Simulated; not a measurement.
## Single-point calculation, with input and output: GdNi2 (part 1 of 2)

- system: GdNi2 (Fd-3m, 6 atoms in the cell)
- method: DFT r2SCAN, scalar-relativistic, plane waves, PAW, spin-polarised

The structure was built on a prototype by a generator; it need not be a known phase. It belongs to a series of runs on one base structure; here: La -> Gd on all its sites, cell and atoms relaxed. Figures and captions count atoms from 1; the log counts them from 0 in places.

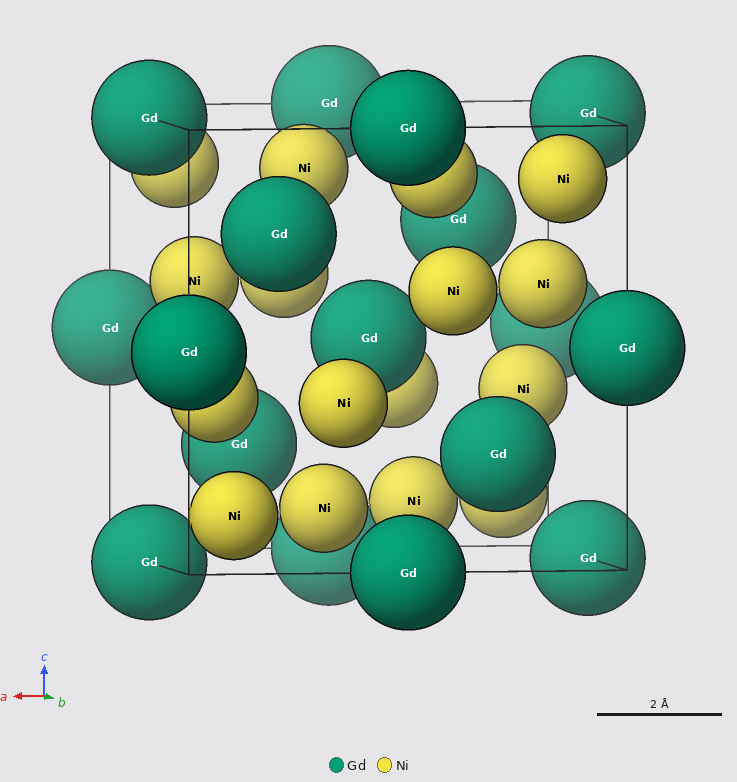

Fig. 1: The structure (spheres-only view of the cell 4 times as large as that of the calculation, set on its symmetry axes, seen at an oblique angle). An atom can appear more than once, as a periodic image.

The input:
```yaml
crystal:
  lattice:
    - [0.0, 3.5944438047, 3.5944438047]
    - [3.5944438047, 0.0, 3.5944438047]
    - [3.5944438047, 3.5944438047, 0.0]
  atoms:
    - { symbol: Gd, position: [0.75, 0.75, 0.75], spin: 7.0 }
    - { symbol: Gd, position: [0.5, 0.5, 0.5], spin: 7.0 }
    - { symbol: Ni, position: [0.125, 0.125, 0.125] }
    - { symbol: Ni, position: [0.625, 0.125, 0.125] }
    - { symbol: Ni, position: [0.125, 0.625, 0.125] }
    - { symbol: Ni, position: [0.125, 0.125, 0.625] }
basis:
  ecutwfc: 500
kpoints:
  mp_grid: { grid: [4, 4, 4] }
hamiltonian:
  xc: r2scan
scf:
  occupations: { method: gaussian, width: 0.1 }
  lower_state_search: "off"
output:
  forces: true
  stress: true
  eigenvalues: true
  populations: true
  hubbard: { sites: [{ species: Gd, l: f }] }
magnetization:
  spin_polarized: true
```

Run as:
```bash
dft run input.yaml --threads 8 --pin off --max-ram 14336MiB --backend cpu --events-out ev --progress --plain --runs-dir out
```

The program's output:
```
Gd: projections on atomic orbitals take those of the free atom [Kr 4d10] 4f7 5s2 5p6 5d1 6s2, of charge +0.00 (hamiltonian.pseudopotentials.projection_atoms); the dataset's partial waves leave at most 2.5e-4 of an orbital's norm unspanned inside its sphere
Engine: dft, x86_64-unknown-linux-gnu
Pseudopotentials: kind: paw
Pseudopotential: Gd, paw, valence charge 18, recommended cutoff 500 eV (meta_gga), Gd.paw
Pseudopotential: Ni, paw, valence charge 18, recommended cutoff 500 eV (meta_gga), Ni.paw
Functional definition: r2SCAN
  parameter k0 = 0.174
  parameter k1 = 0.065
  parameter a1 = 4.9479
  exchange = r2scan_x(k0 = k0, k1 = k1, a1 = a1)
  correlation = r2scan_c
Crystal: 6 atoms, lattice volume = 92.881 Å³
Basis set: ecut = 500 eV, 2397 PW (Γ), exchange–correlation on 160×160×160 points (64 copies of the dense FFT grid, shifted against one another)
Bands: 74, of which v1, the nominal top of the filled ones, is band 54 counted from 1 (53 counted from 0)
Symmetry: 48 space group operations
Space group: Fd-3m (ITA 227), of the structure as read, at distance tolerance 4.5e-5 Å
Magnetic group: BNS 227.128 (UNI 1630), of the structure as read, at distance tolerance 4.5e-5 Å
k-points: 8 of 64
Non-local potential: Gd, projectors of the file, l = 0: 3, l = 1: 2, l = 2: 2, l = 3: 3
Non-local potential: Ni, projectors of the file, l = 0: 3, l = 1: 2, l = 2: 3, l = 3: 1
PAW form: soft (Blöchl's): semilocal exchange-correlation on the pseudo side does not see the compensation charge
PAW frozen core: Gd, regenerated for the run's functional (the file was generated under x = pbe(κ = 0.804, μ = 0.2195149727645171), c = pbe(β = 0.06672455060314922))
PAW frozen core: Ni, regenerated for the run's functional (the file was generated under x = pbe(κ = 0.804, μ = 0.2195149727645171), c = pbe(β = 0.06672455060314922))
PAW one-centre angular grid: Gd, 2702 points (default); XC on 224 Gauss nodes
PAW one-centre angular grid: Ni, 590 points (default); XC on 160 Gauss nodes
Initial density: superposition of atomic densities (chi_scale 0.1, normalization cell, long waves kept (reshape's long-wave potential 0.00 eV rms))
Starting moments: Σ|m| = 14 μB on 2 of 6 sites
Initial wavefunctions: pseudopotential atomic-orbital guess
Functional: x = r2scan, c = r2scan; τ floored in thin density (d = 2e-4 eV/Å³)
SCF iter   1: F=-42070.610713 eV  HF=-42065.811308 eV  |F-HF|=4.80e0  |Δ(HF+E_count)|=         —  Δρ=2.46e-1 (↑2.02e-1 ↓2.46e-1)  dr2=4.51e0  dr2_τ=7.60e-1  dr2_m=4.13e1  M=14.810 μB ∫|m|=16.056 μB  β_m=1.00  ethr=3.10e-3  ⟨swp⟩=4.8  Hψ=4608  notcnv=0  defer=11
preconditioner: auto → Kerker (q_TF=auto, 2.798 Å⁻¹)  [metal: Δε(μ)=0.114 eV  Ē_g=8.663 eV  σ=0.100 eV  W_gap=0.50  n_scr=26 (ndim 8)  ℏωp=32.7 eV  f_vac=0.000  D(μ)=4.74/eV (n_scr^D=58)]
spin=Collinear: Kerker preconditioning applied to the charge; magnetization (m = ρ↑ − ρ↓) channel mixes plain (no charge-response kernel on spin).
SCF iter   2: F=-42070.293167 eV  HF=-42055.069172 eV  |F-HF|=1.52e1  |Δ(HF+E_count)|=    1.07e1  Δρ=5.05e-2 (↑4.50e-2 ↓5.05e-2)  dr2=5.59e0  dr2_τ=1.42e-1  dr2_m=6.42e-1  M=14.645 μB ∫|m|=15.345 μB  β_m=0.30  ethr=3.10e-3  ⟨swp⟩=3.0  Hψ=2660  notcnv=0  defer=121  κ⁻¹=1.0e0(r=1)
preconditioner: auto → Resta (q_TF=auto, 2.798 Å⁻¹)  ε∞=14.5  [insulator: Δε(μ)=0.111 eV  Ē_g=8.904 eV  σ=0.100 eV  W_gap=0.56  n_scr=26 (ndim 8)  ℏωp=32.7 eV  f_vac=0.000  D(μ)=1.73/eV (n_scr^D=14)  ε∞_Penn≈14.5]
spin=Collinear: Resta preconditioning applied to the charge; magnetization (m = ρ↑ − ρ↓) channel mixes plain (no charge-response kernel on spin).
SCF iter   3: F=-42074.378672 eV  HF=-42064.029241 eV  |F-HF|=1.03e1  |Δ(HF+E_count)|=    8.96e0  Δρ=2.93e-2 (↑1.81e-2 ↓2.93e-2)  dr2=1.21e0  dr2_τ=1.30e-2  dr2_m=2.74e-1  M=14.653 μB ∫|m|=15.487 μB  β_m=0.30  ethr=3.10e-3  ⟨swp⟩=2.0  Hψ=1880  notcnv=0  defer=121  κ⁻¹=1.4e-2(r=2)
SCF iter   4: F=-42074.974738 eV  HF=-42069.732444 eV  |F-HF|=5.24e0  |Δ(HF+E_count)|=    5.70e0  Δρ=1.88e-2 (↑1.26e-2 ↓1.88e-2)  dr2=5.84e-1  dr2_τ=5.76e-3  dr2_m=1.17e-1  M=14.650 μB ∫|m|=15.528 μB  β_m=0.30  ethr=1.12e-3  ⟨swp⟩=2.6  Hψ=2057  notcnv=0  defer=121  κ⁻¹=8.1e-4(r=3)
SCF iter   5: F=-42075.446442 eV  HF=-42072.784499 eV  |F-HF|=2.66e0  |Δ(HF+E_count)|=    3.05e0  Δρ=1.26e-2 (↑1.26e-2 ↓9.92e-3)  dr2=1.34e-2  dr2_τ=5.14e-3  dr2_m=1.02e-1  M=14.644 μB ∫|m|=15.670 μB  β_m=1.00  ethr=5.41e-4  ⟨swp⟩=3.0  Hψ=2354  notcnv=0  defer=124  κ⁻¹=4.0e-5(r=4)
SCF iter   6: F=-42075.520007 eV  HF=-42073.814951 eV  |F-HF|=1.71e0  |Δ(HF+E_count)|=    1.03e0  Δρ=3.39e-3 (↑3.39e-3 ↓2.16e-3)  dr2=1.84e-2  dr2_τ=4.62e-4  dr2_m=7.07e-4  M=14.608 μB ∫|m|=15.660 μB  β_m=0.30  ethr=1.24e-5  ⟨swp⟩=2.8  Hψ=2348  notcnv=0  defer=124  κ⁻¹=1.1e-5(r=5)
SCF iter   7: F=-42075.577501 eV  HF=-42074.714132 eV  |F-HF|=8.63e-1  |Δ(HF+E_count)|=   8.99e-1  Δρ=3.70e-3 (↑3.70e-3 ↓2.24e-3)  dr2=2.00e-2  dr2_τ=9.68e-4  dr2_m=2.44e-3  M=14.590 μB ∫|m|=15.711 μB  β_m=1.00  ethr=1.24e-5  ⟨swp⟩=2.4  Hψ=2099  notcnv=0  defer=121  κ⁻¹=1.1e-6(r=6)
SCF iter   8: F=-42075.602405 eV  HF=-42075.186629 eV  |F-HF|=4.16e-1  |Δ(HF+E_count)|=   4.72e-1  Δρ=3.52e-3 (↑3.52e-3 ↓7.85e-4)  dr2=1.28e-2  dr2_τ=6.21e-4  dr2_m=2.13e-3  M=14.564 μB ∫|m|=15.772 μB  β_m=1.00  ethr=1.24e-5  ⟨swp⟩=2.8  Hψ=2047  notcnv=0  defer=121  κ⁻¹=8.7e-8(r=7)
SCF iter   9: F=-42075.632496 eV  HF=-42075.409236 eV  |F-HF|=2.23e-1  |Δ(HF+E_count)|=   2.23e-1  Δρ=1.27e-3 (↑1.27e-3 ↓1.26e-3)  dr2=3.57e-3  dr2_τ=2.74e-4  dr2_m=3.61e-4  M=14.557 μB ∫|m|=15.800 μB  β_m=1.00  ethr=1.19e-5  ⟨swp⟩=2.5  Hψ=1985  notcnv=0  defer=119  κ⁻¹=6.5e-8(r=8)
SCF iter  10: F=-42075.641597 eV  HF=-42075.529779 eV  |F-HF|=1.12e-1  |Δ(HF+E_count)|=   1.21e-1  Δρ=1.92e-3 (↑4.84e-4 ↓1.92e-3)  dr2=4.01e-3  dr2_τ=1.51e-4  dr2_m=5.00e-4  M=14.546 μB ∫|m|=15.834 μB  β_m=1.00  ethr=3.31e-6  ⟨swp⟩=2.5  Hψ=2103  notcnv=0  defer=119  κ⁻¹=2.8e-7(r=8)
SCF iter  11: F=-42075.647549 eV  HF=-42075.586564 eV  |F-HF|=6.10e-2  |Δ(HF+E_count)|=   5.68e-2  Δρ=1.46e-3 (↑5.70e-4 ↓1.46e-3)  dr2=9.74e-4  dr2_τ=4.69e-5  dr2_m=7.53e-4  M=14.533 μB ∫|m|=15.879 μB  β_m=1.00  ethr=3.31e-6  ⟨swp⟩=2.1  Hψ=1784  notcnv=0  defer=119  κ⁻¹=9.8e-7(r=8)
SCF iter  12: F=-42075.650686 eV  HF=-42075.617513 eV  |F-HF|=3.32e-2  |Δ(HF+E_count)|=   3.09e-2  Δρ=1.08e-3 (↑1.08e-3 ↓7.69e-4)  dr2=8.08e-5  dr2_τ=2.66e-5  dr2_m=7.08e-4  M=14.522 μB ∫|m|=15.924 μB  β_m=1.20  ethr=9.01e-7  ⟨swp⟩=2.1  Hψ=1965  notcnv=0  defer=119
Mixer restart at iter 12: flushing history
spin-set hold released at iteration 12 (site moments contracting): the magnetisation degrees of freedom join the quasi-Newton model from the next iteration; the mixer history was flushed
SCF iter  13: F=-42075.652399 eV  HF=-42075.632982 eV  |F-HF|=1.94e-2  |Δ(HF+E_count)|=   1.55e-2  Δρ=7.25e-4 (↑7.25e-4 ↓5.56e-4)  dr2=4.84e-5  dr2_τ=1.37e-5  dr2_m=3.14e-4  M=14.513 μB ∫|m|=15.965 μB  β_m=1.20  ethr=7.49e-8  ⟨swp⟩=2.5  Hψ=2107  notcnv=0  defer=118  κ⁻¹=1.0e0(r=1)
SCF iter  14: F=-42075.654729 eV  HF=-42075.650266 eV  |F-HF|=4.46e-3  |Δ(HF+E_count)|=   1.73e-2  Δρ=7.47e-4 (↑7.47e-4 ↓3.63e-4)  dr2=1.61e-4  dr2_τ=1.07e-6  dr2_m=2.18e-4  M=14.490 μB ∫|m|=16.063 μB  β_m=1.20  ethr=4.48e-8  ⟨swp⟩=3.1  Hψ=2632  notcnv=0  defer=118  κ⁻¹=7.2e-1(r=2)
SCF iter  15: F=-42075.655008 eV  HF=-42075.651246 eV  |F-HF|=3.76e-3  |Δ(HF+E_count)|=   9.80e-4  Δρ=6.78e-4 (↑6.78e-4 ↓3.58e-4)  dr2=1.29e-4  dr2_τ=1.24e-6  dr2_m=1.84e-4  M=14.487 μB ∫|m|=16.079 μB  β_m=1.20  ethr=4.48e-8  ⟨swp⟩=2.0  Hψ=1681  notcnv=0  defer=119  κ⁻¹=3.9e-3(r=3)
SCF iter  16: F=-42075.655783 eV  HF=-42075.652956 eV  |F-HF|=2.83e-3  |Δ(HF+E_count)|=   1.71e-3  Δρ=5.29e-4 (↑5.29e-4 ↓2.70e-4)  dr2=1.06e-4  dr2_τ=2.39e-6  dr2_m=9.80e-5  M=14.473 μB ∫|m|=16.143 μB  β_m=1.20  ethr=4.48e-8  ⟨swp⟩=2.7  Hψ=2034  notcnv=0  defer=119  κ⁻¹=3.0e-3(r=4)
SCF iter  17: F=-42075.656782 eV  HF=-42075.655886 eV  |F-HF|=8.96e-4  |Δ(HF+E_count)|=   2.93e-3  Δρ=9.60e-5 (↑9.60e-5 ↓5.95e-5)  dr2=4.70e-6  dr2_τ=8.22e-7  dr2_m=2.06e-6  M=14.448 μB ∫|m|=16.308 μB  β_m=1.20  ethr=4.48e-8  ⟨swp⟩=3.2  Hψ=2802  notcnv=0  defer=119  κ⁻¹=8.6e-4(r=5)
SCF iter  18: F=-42075.656811 eV  HF=-42075.656795 eV  |F-HF|=1.65e-5  |Δ(HF+E_count)|=   9.09e-4  Δρ=1.66e-4 (↑1.66e-4 ↓1.24e-4)  dr2=9.14e-6  dr2_τ=1.11e-7  dr2_m=1.65e-5  M=14.451 μB ∫|m|=16.296 μB  β_m=1.20  ethr=4.36e-9  ⟨swp⟩=3.0  Hψ=2259  notcnv=0  defer=119  κ⁻¹=3.0e-4(r=6)
SCF iter  19: F=-42075.656823 eV  HF=-42075.656792 eV  |F-HF|=3.19e-5  |Δ(HF+E_count)|=   3.28e-6  Δρ=9.89e-5 (↑9.89e-5 ↓8.64e-5)  dr2=5.88e-6  dr2_τ=9.02e-8  dr2_m=5.89e-6  M=14.450 μB ∫|m|=16.305 μB  β_m=1.20  ethr=4.36e-9  ⟨swp⟩=2.1  Hψ=1908  notcnv=0  defer=119  κ⁻¹=1.1e-4(r=7)
SCF iter  20: F=-42075.656820 eV  HF=-42075.656722 eV  |F-HF|=9.79e-5  |Δ(HF+E_count)|=   6.93e-5  Δρ=4.38e-5 (↑4.38e-5 ↓3.72e-5)  dr2=1.92e-6  dr2_τ=3.89e-8  dr2_m=7.53e-7  M=14.450 μB ∫|m|=16.301 μB  β_m=1.20  ethr=4.36e-9  ⟨swp⟩=2.1  Hψ=1928  notcnv=0  defer=119  κ⁻¹=4.1e-5(r=8)
SCF iter  21: F=-42075.656816 eV  HF=-42075.656701 eV  |F-HF|=1.16e-4  |Δ(HF+E_count)|=   2.16e-5  Δρ=1.56e-4 (↑1.56e-4 ↓8.35e-5)  dr2=3.89e-6  dr2_τ=1.63e-7  dr2_m=1.21e-5  M=14.446 μB ∫|m|=16.334 μB  β_m=1.20  ethr=1.77e-9  ⟨swp⟩=3.2  Hψ=2780  notcnv=0  defer=119  κ⁻¹=5.1e-5(r=8)
SCF iter  22: F=-42075.656834 eV  HF=-42075.656831 eV  |F-HF|=2.59e-6  |Δ(HF+E_count)|=   1.30e-4  Δρ=1.12e-5 (↑1.12e-5 ↓8.50e-6)  dr2=4.02e-8  dr2_τ=7.19e-9  dr2_m=6.74e-8  M=14.448 μB ∫|m|=16.322 μB  β_m=1.20  ethr=9.26e-11  ⟨swp⟩=11.5  Hψ=7259  notcnv=0  κ⁻¹=9.6e-6(r=8)
SCF iter  23: F=-42075.656834 eV  HF=-42075.656834 eV  |F-HF|=1.02e-7  |Δ(HF+E_count)|=   2.93e-6  Δρ=5.28e-6 (↑5.28e-6 ↓3.13e-6)  dr2=2.43e-8  dr2_τ=7.92e-10  dr2_m=4.71e-9  M=14.448 μB ∫|m|=16.320 μB  β_m=1.20  ethr=3.72e-11  ⟨swp⟩=6.0  Hψ=4895  notcnv=0  κ⁻¹=9.8e-6(r=8)
SCF iter  24: F=-42075.656834 eV  HF=-42075.656834 eV  |F-HF|=2.14e-7  |Δ(HF+E_count)|=   1.29e-7  Δρ=6.47e-6 (↑6.47e-6 ↓4.80e-6)  dr2=7.69e-9  dr2_τ=2.16e-10  dr2_m=2.33e-8  M=14.448 μB ∫|m|=16.321 μB  β_m=1.20  ethr=2.25e-11  ⟨swp⟩=4.3  Hψ=3659  notcnv=0  κ⁻¹=4.0e-6(r=8)
SCF iter  25: F=-42075.656834 eV  HF=-42075.656834 eV  |F-HF|=2.45e-7  |Δ(HF+E_count)|=   3.85e-8  Δρ=3.76e-6 (↑3.76e-6 ↓1.84e-6)  dr2=4.68e-9  dr2_τ=3.02e-10  dr2_m=6.21e-9  M=14.448 μB ∫|m|=16.319 μB  β_m=1.20  ethr=7.12e-12  ⟨swp⟩=5.9  Hψ=4687  notcnv=0  κ⁻¹=2.7e-6(r=8)
SCF iter  26: F=-42075.656834 eV  HF=-42075.656834 eV  |F-HF|=2.40e-10  |Δ(HF+E_count)|=   2.65e-7  Δρ=2.29e-6 (↑2.29e-6 ↓9.56e-7)  dr2=1.75e-9  dr2_τ=2.69e-11  dr2_m=2.13e-9  M=14.448 μB ∫|m|=16.319 μB  ethr=4.33e-12  ⟨swp⟩=4.5  Hψ=3770  notcnv=0
SCF 1 converged in 26 iterations: F = -42075.656834 eV  dr2 = 1.75e-9
  greatest PAW one-centre occupation: 1.001 electrons in one spin orbital (limit 2), on the Ni atom at site 3 (counted from 0), in its partial waves of l = 1
```

Time and hardware: the r2SCAN single point behind this (6 atoms in its input) needed 8.1 s (wall time) on 8 threads of Intel Xeon Platinum 8259CL (Skylake/Cascade Lake), with a peak memory of 0.95 GiB. The host was shared with other jobs. The program was a development build.
